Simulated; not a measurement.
# Electronic density of states of glassy 78GeO₂-22SiO₂ (mol %)

Glassy 78GeO₂-22SiO₂ (mol %). The cell has 312 atoms. It was melted and quenched with a classical force field, then relaxed with the functional used here. A PBE calculation by the program (a plane-wave cutoff of 420 eV and the Γ point alone). The curves show what each element contributes.

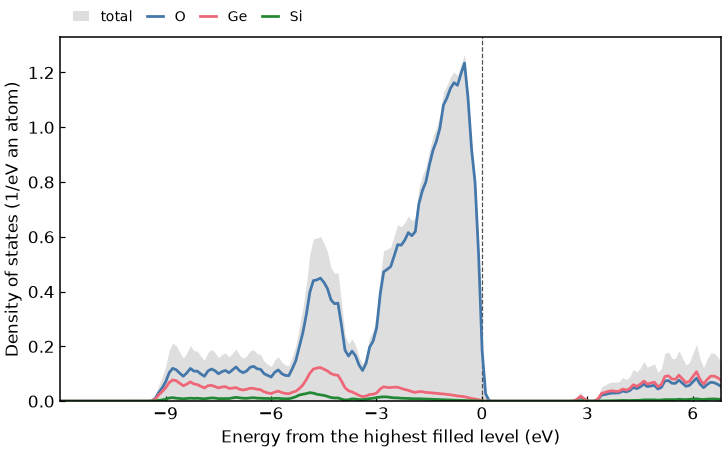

The gap between the highest filled and the lowest empty level is 2.8 eV. Only the Γ point was run; other k-points may narrow this a little. The uppermost 1.5 eV of filled states are almost all O p. In the first eV above the gap, Ge s has the largest share (about 45 %). PBE as a rule gives too small a gap. Another cell of the same composition would give somewhat different levels, above all at the edges of the gap, where single levels can stand apart from the rest.

The run (SCF and DOS, PBE, Si23Ge81O208, 312 atoms, k-mesh 1×1×1, cutoff 420 eV) took 4.5 min on 16 threads of Arm Neoverse V1, shared host.
